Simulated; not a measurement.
# Work function of Sc(0001) under Te

PBE in the unnamed code; the work function is that of the covered face.

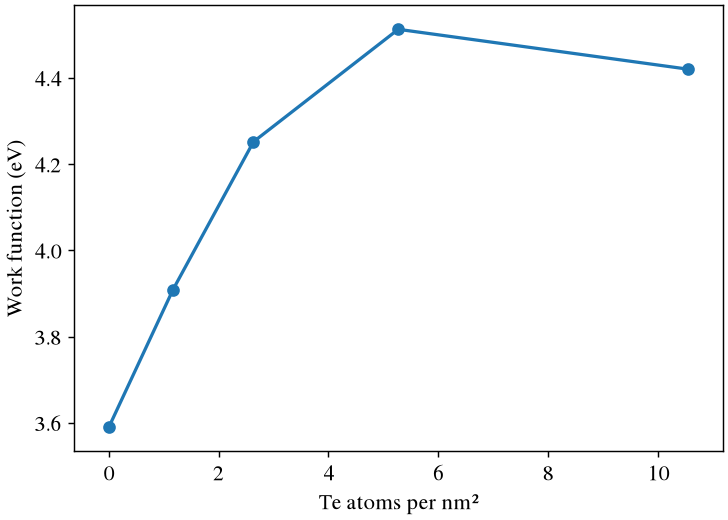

The clean face has 3.59 eV. With Te the work function rises to 4.51 eV at 5.3 per nm², and then falls again to 4.42 eV. Te was placed in hcp hollows in every run. Whether layers this dense form on the real surface, or with other sites, isn't tested.

| Te per nm² | work function (eV) |
| --- | --- |
| 0.00 | 3.59 |
| 1.17 | 3.91 |
| 2.63 | 4.25 |
| 5.27 | 4.51 |
| 10.54 | 4.42 |

Values given without a source come from calculations.

Wall times in the study that this comes from, which may hold more runs than are used here (unnamed code, PBE, cutoff 420 eV), all on 4 threads of Arm Neoverse V1, shared host:

| run | formula | atoms | k-mesh | wall time |
| --- | --- | --- | --- | --- |
| relaxation of atoms | Sc | 4 | 10×10×1 | 7.1 s |
| relaxation of atoms | Sc36Te | 37 | 4×4×1 | 14 min |
| relaxation of atoms and DOS | Sc16Te | 17 | 5×5×1 | 2.9 min |
| relaxation of atoms and DOS | Sc8Te | 18 | 5×5×1 | 3.9 min |
| relaxation of atoms | Sc4Te | 5 | 10×10×1 | 20 s |
